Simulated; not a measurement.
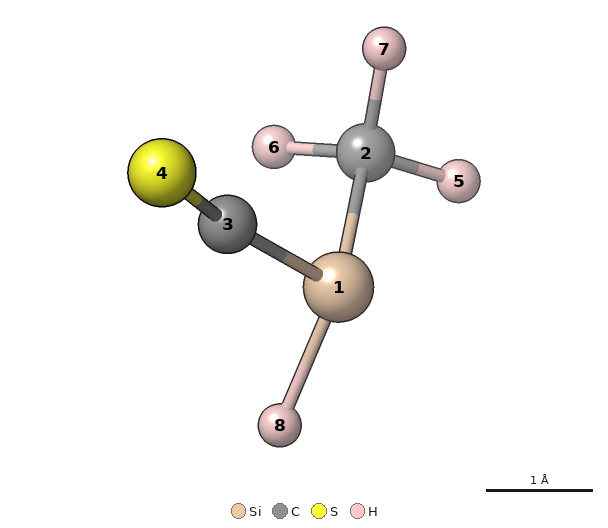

Orthographic view. Depth is shown by fading: the farther an atom, the more it takes the colour of the background. The computed structure is the end point of a PBE0-D4/def2-TZVP optimisation. No frequency run is at hand to confirm it as a minimum.

Give the geometry as a Z-matrix, atoms in numerical order, with these reference atoms: 2 to 1; 3 to 1, 2; 4 to 3, 2, 1; 5 to 2, 1, 3; 6 to 2, 5, 1; 7 to 2, 6, 5; 8 to 1, 3, 2.

```
Si 
C    1   1.880
C    1   1.760   2   112.6
S    3   1.545   2   148.7   1   156.0
H    2   1.092   1   109.8   3   162.0
H    2   1.091   5   108.7   1  -122.3
H    2   1.091   6   109.0   5   117.5
H    1   1.487   3   107.0   2  -127.5
```

Run time: the PBE0-D4/def2-TZVP run behind this (8 atoms in its input) needed 20 s on 2 threads of Intel Xeon 6975P-C. The host was shared, so the time is rough. The program was a development build.
